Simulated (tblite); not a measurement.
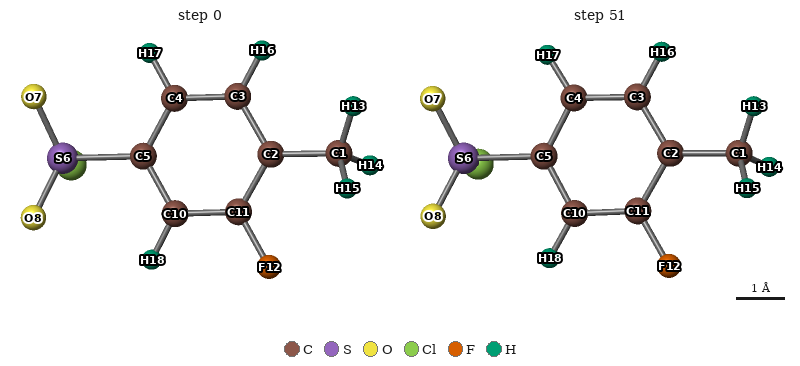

The structure of C₇H₆ClFO₂S before (left) and after (right) a relaxation, at one scale.

Style: ball-and-stick. Shown at a tilt.

Method: tblite 0.8.0, GFN2-xTB geometry optimisation, gas phase. 

> Summarise the run.

The Cl atom moves most after the best rigid fit: 0.15 Å. Largest moves by element: Cl 0.15 Å, H 0.07 Å, O 0.05 Å, C 0.05 Å, S 0.02 Å, F 0.02 Å. Among the contacts that change: C–C 1.421 → 1.391 Å, C–H 1.111 → 1.088 Å, C–C 1.399 → 1.378 Å, O–S 1.447 → 1.426 Å. Among the angles between lasting bonds that change: H–C–H 106.3° → 109.5°, C–C–H 119.2° → 121.9°, O–S–O 122.2° → 119.7°. Over 51 geometry steps the energy falls by 0.141 eV.
